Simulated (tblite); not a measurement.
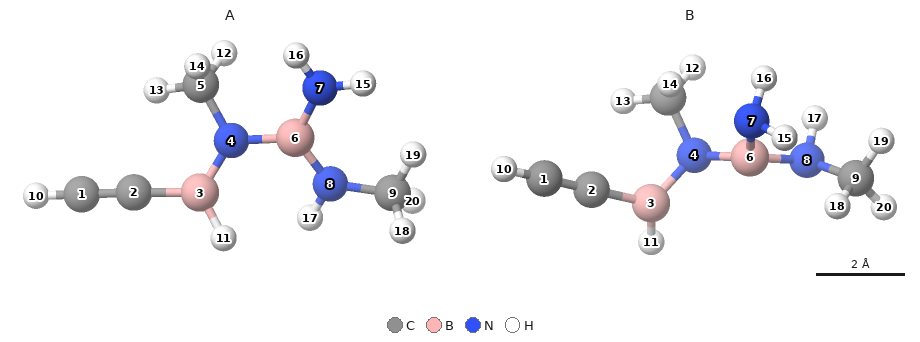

Two geometries of C4H11B2N3, drawn at one scale. One is the start of a relaxation, the other its converged end. A ball-and-stick model, seen face on.

Method: GFN2-xTB geometry optimisation, gas phase in tblite. 

Which geometry has the lower energy?

Structure A is the relaxed one. The atom that moves furthest after the best rigid fit is H17 (2.51 Å). Largest moves by element: H 2.51 Å, C 1.22 Å, N 1.12 Å, B 0.51 Å. Some distances before and after: B6–N7 1.533 → 1.410 Å, B6–N8 1.517 → 1.407 Å, B3–N4 1.501 → 1.393 Å, N7–H16 1.045 → 1.002 Å. Bond angles that change, for instance: B6–N8–C9 112.5° → 129.8°, B6–N7–H16 107.1° → 123.5°, B6–N7–H15 108.1° → 123.3°. Over 159 geometry steps the energy falls by 3.245 eV. The run took 0.98 s on 1 thread of Arm Neoverse V2 (shared host).
